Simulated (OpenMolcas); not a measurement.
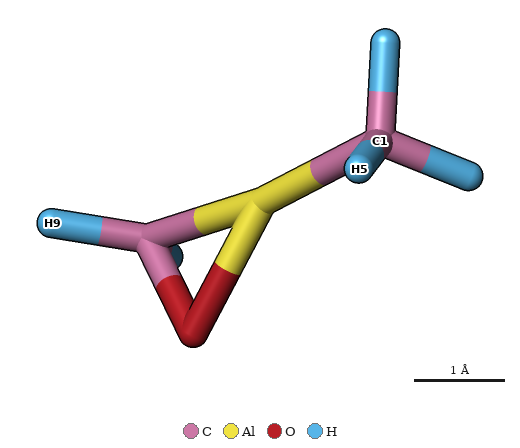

Fig. 1: The structure (stick view, seen at a tilt; atoms are numbered from 1 in the order of the input). Sticks mark near contacts. Bond lengths as drawn: Al–C 1.88 to 1.93 Å, Al–O 1.71 Å, C–H 1.09 Å and C–O 1.49 Å.

C2H5AlO: excited-state calculation (part 1 of 3)

The run: excited-state calculation of C2H5AlO, SMILES [CH3][Al]1[CH2][O]1. Method and program: CASPT2/ANO-L-VDZP (OpenMolcas 26.06).

The geometry comes from this level: PBE0-D4/def2-TZVP.

### Input
```
* C2H5AlO CASPT2
>>> EXPORT MOLCAS_PRINT=2

&GATEWAY
  COORD
  9
  angstrom
  C       -0.670900       1.320200      -1.081500
  Al       0.051300      -0.076700       0.044200
  C        0.678700      -1.280200       1.349300
  O        0.789300      -1.609500      -0.097900
  H        0.039700       1.575000      -1.872100
  H       -0.900200       2.226000      -0.517500
  H       -1.591200       0.976800      -1.562100
  H        0.038500      -1.980500       1.887700
  H        1.653200      -1.197400       1.832800
  BASIS=ANO-L-VDZP
  GROUP=NoSym
  RICD

&SEWARD

&RASSCF
  FILEORB=$CurrDir/step2.RasOrb
  SPIN=1
  NACTEL=4 0 0
  INACTIVE=17
  RAS2=4
  CIROOT=3 3 1
  THRS=1e-10 0.0001 1e-05
  ORBLISTING=Nothing
  ORBAPPEAR=Compact

&CASPT2
  MULTISTATE=all
  IPEA=0.25
  IMAGINARY=0.3
```

Run on 1 thread of Intel Xeon @ 2.50GHz (Skylake/Cascade Lake), 176 GiB of memory available, shared host.

Launch command:
```bash
export MOLCAS_MEM=1860
pymolcas step3.inp > step3.log
```

### Output
```
--- Start Module: gateway ---

                                              &GATEWAY

                       available to each process: 1.9 GB of memory, 1 thread

++    Symmetry information:
      ---------------------

                    Character Table for C1

                             E
                    a        1  x, y, xy, Rz, z, xz, Ry, yz, Rx, I
--

++    Basis set information:
      ----------------------

      Basis set label: C.ANO-L...3S2P1D.

      Electronic valence basis set:
      ------------------
      Associated Effective Charge   6.000000 au
      Associated Actual Charge      6.000000 au
      Nuclear Model: Point charge

      Shell  nPrim  nBasis  Cartesian Spherical Contaminant
         s      14       3        X
         p       9       2        X
         d       4       1                 X

      Basis set label: AL.ANO-L...4S3P1D.

      Electronic valence basis set:
      ------------------
      Associated Effective Charge  13.000000 au
      Associated Actual Charge     13.000000 au
      Nuclear Model: Point charge

      Shell  nPrim  nBasis  Cartesian Spherical Contaminant
         s      17       4        X
         p      12       3        X
         d       5       1                 X

      Basis set label: C.ANO-L...3S2P1D.

      Electronic valence basis set:
      ------------------
      Associated Effective Charge   6.000000 au
      Associated Actual Charge      6.000000 au
      Nuclear Model: Point charge

      Shell  nPrim  nBasis  Cartesian Spherical Contaminant
         s      14       3        X
         p       9       2        X
         d       4       1                 X

      Basis set label: O.ANO-L...3S2P1D.

      Electronic valence basis set:
      ------------------
      Associated Effective Charge   8.000000 au
      Associated Actual Charge      8.000000 au
      Nuclear Model: Point charge

      Shell  nPrim  nBasis  Cartesian Spherical Contaminant
         s      14       3        X
         p       9       2        X
         d       4       1                 X

      Basis set label: H.ANO-L...2S1P.

      Electronic valence basis set:
      ------------------
      Associated Effective Charge   1.000000 au
      Associated Actual Charge      1.000000 au
      Nuclear Model: Point charge

      Shell  nPrim  nBasis  Cartesian Spherical Contaminant
         s       8       2        X
         p       4       1        X
--

++    Molecular structure info:
      -------------------------

                    ************************************************
                    **** Cartesian Coordinates / bohr, angstrom ****
                    ************************************************

     Center  Label                x              y              z                     x              y              z
        1      C1              -1.267817       2.494816      -2.043739             -0.670900       1.320200      -1.081500
        2      AL2              0.096943      -0.144942       0.083526              0.051300      -0.076700       0.044200
        3      C3               1.282557      -2.419227       2.549807              0.678700      -1.280200       1.349300
        4      O4               1.491561      -3.041514      -0.185004              0.789300      -1.609500      -0.097900
        5      H5               0.075022       2.976319      -3.537756              0.039700       1.575000      -1.872100
        6      H6              -1.701131       4.206530      -0.977933             -0.900200       2.226000      -0.517500
        7      H7              -3.006932       1.845884      -2.951941             -1.591200       0.976800      -1.562100
        8      H8               0.072754      -3.742603       3.567236              0.038500      -1.980500       1.887700
        9      H9               3.124095      -2.262758       3.463490              1.653200      -1.197400       1.832800

                    ***************************************
                    *    InterNuclear Distances / bohr    *
                    ***************************************

               1 C1            2 AL2           3 C3            4 O4            5 H5            6 H6
    1 C1       0.000000
    2 AL2      3.654607        0.000000
    3 C3       7.193949        3.558174        0.000000
    4 O4       6.459104        3.226019        2.812493        0.000000
    5 H5       2.065708        4.780840        8.223654        7.032911        0.000000
    6 H6       2.062442        4.826498        8.077625        7.959659        3.349752        0.000000
    7 H7       2.066510        4.776138        8.176805        7.195766        3.334592        3.342824
    8 H8       8.496209        5.007992        2.061578        4.072326        9.778795        9.327055
    9 H9       8.500175        5.007290        2.061689        4.072240        9.260789        9.211989

               7 H7            8 H8            9 H9
    7 H7       0.000000
    8 H8       9.122244        0.000000
    9 H9       9.778967        3.392843        0.000000

                    *******************************************
                    *    InterNuclear Distances / angstrom    *
                    *******************************************

               1 C1            2 AL2           3 C3            4 O4            5 H5            6 H6
    1 C1       0.000000
    2 AL2      1.933935        0.000000
    3 C3       3.806874        1.882904        0.000000
    4 O4       3.418010        1.707136        1.488307        0.000000
    5 H5       1.093126        2.529912        4.351770        3.721656        0.000000
    6 H6       1.091397        2.554073        4.274495        4.212070        1.772612        0.000000
    7 H7       1.093550        2.527423        4.326979        3.807835        1.764590        1.768946
    8 H8       4.496000        2.650115        1.090940        2.154982        5.174715        4.935665
    9 H9       4.498099        2.649744        1.090999        2.154937        4.900599        4.874775

               7 H7            8 H8            9 H9
    7 H7       0.000000
    8 H8       4.827283        0.000000
    9 H9       5.174807        1.795415        0.000000

                    **************************************
                    *    Valence Bond Angles / degree    *
                    **************************************
                          Atom centers                 Phi
                      5 H5       1 C1       6 H6       108.47
                      5 H5       1 C1       7 H7       107.60
                      6 H6       1 C1       7 H7       108.11
                      4 O4       3 C3       8 H8       112.42
                      4 O4       3 C3       9 H9       112.42
                      8 H8       3 C3       9 H9       110.74
--

            Nuclear Potential Energy            145.50062977 au

--- Stop Module: gateway /rc=_RC_ALL_IS_WELL_ ---
--- Module gateway spent 1 second ---

--- Start Module: seward ---

                                              &SEWARD

                       available to each process: 1.9 GB of memory, 1 thread

               SEWARD will generate:
                  Multipole Moment integrals up to order  2
                  Kinetic Energy integrals
                  Nuclear Attraction integrals (point charge)
                  One-Electron Hamiltonian integrals
                  Velocity integrals
                  Orbital angular momentum around (  0.3500  -0.6749   0.0684 )
                  Velocity quadrupole around (  0.3500  -0.6749   0.0684 )
                  RI decomposed two-electron repulsion integrals stored Cholesky style
                   - acCD auxiliary basis
                   - CD Threshold:   1.00E-04

                   Integrals are discarded if absolute value <: 1.00E-14
                   Integral cutoff threshold is set to       <: 1.00E-16

            Nuclear Potential Energy            145.50062977 au

      Basis set specifications :
      Symmetry species         a
      Basis functions           85

--- Stop Module: seward /rc=_RC_ALL_IS_WELL_ ---
--- Module seward spent 2 seconds ---

--- Start Module: rasscf ---

                                              &RASSCF

                       available to each process: 1.9 GB of memory, 1 thread

      Header of the ONEINT file:
      --------------------------

      OrdInt status: non-squared

      Cartesian coordinates in angstrom:
      -----------------------------------------------------
      No.  Label        X            Y            Z
      -----------------------------------------------------
       1   C1        -0.67090000   1.32020000  -1.08150000
       2   AL2        0.05130000  -0.07670000   0.04420000
       3   C3         0.67870000  -1.28020000   1.34930000
       4   O4         0.78930000  -1.60950000  -0.09790000
       5   H5         0.03970000   1.57500000  -1.87210000
       6   H6        -0.90020000   2.22600000  -0.51750000
       7   H7        -1.59120000   0.97680000  -1.56210000
       8   H8         0.03850000  -1.98050000   1.88770000
       9   H9         1.65320000  -1.19740000   1.83280000
      -----------------------------------------------------
      Nuclear repulsion energy =  145.50062977

++    Wave function specifications:
      -----------------------------

      Number of closed shell electrons          34
      Number of electrons in active shells       4
      Max number of holes in RAS1 space          0
      Max nr of electrons in RAS3 space          0
      Number of inactive orbitals               17
      Number of active orbitals                  4
      Number of secondary orbitals              64
      Spin quantum number                      0.0
      State symmetry                             1
--

++    Orbital specifications:
      -----------------------

      Symmetry species                           1
                                                 a
      Frozen orbitals                            0
      Inactive orbitals                         17
      Active orbitals                            4
      RAS1 orbitals                              0
      RAS2 orbitals                              4
      RAS3 orbitals                              0
      Secondary orbitals                        64
      Deleted orbitals                           0
      Number of basis functions                 85
--

++    CI expansion specifications:
      ----------------------------

      Number of CSFs                            20
      Number of spin combinations               21
      Number of determinants                    36
      Number of root(s) required                 3
      Root chosen for geometry opt.              3
      CI roots used                              1     2     3
      weights                                0.333 0.333 0.333
      highest root included in the CI            3
      max. size of the explicit Hamiltonian     20
--

++    Optimization specifications:
      ----------------------------

      RASSCF algorithm: LK RI/DF
      Maximum number of macro iterations       200
      Maximum number of SX iterations          100
      Threshold for RASSCF energy            1.000E-10
      Threshold for max MO rotation          1.000E-04
      Threshold for max BLB element          1.000E-05
      Level shift parameter                  5.000E-01
      Make Quasi-Newton update
--

      The MO-coefficients are taken from the file:
      step2.RasOrb
      Title: RASSCF average (pseudo-natural) orbitals

      Total molecular charge    0.00

      ************************************************************************************************************************
      *                                            Wave function control section                                             *
      ************************************************************************************************************************

                                         RASSCF iterations: Energy and convergence statistics
                                         ----------------------------------------------------
```

The OpenMolcas run behind this (9 atoms in its input) took 14 s on one thread of Intel Xeon Platinum 8259CL (Skylake/Cascade Lake). The machine was shared with other jobs.
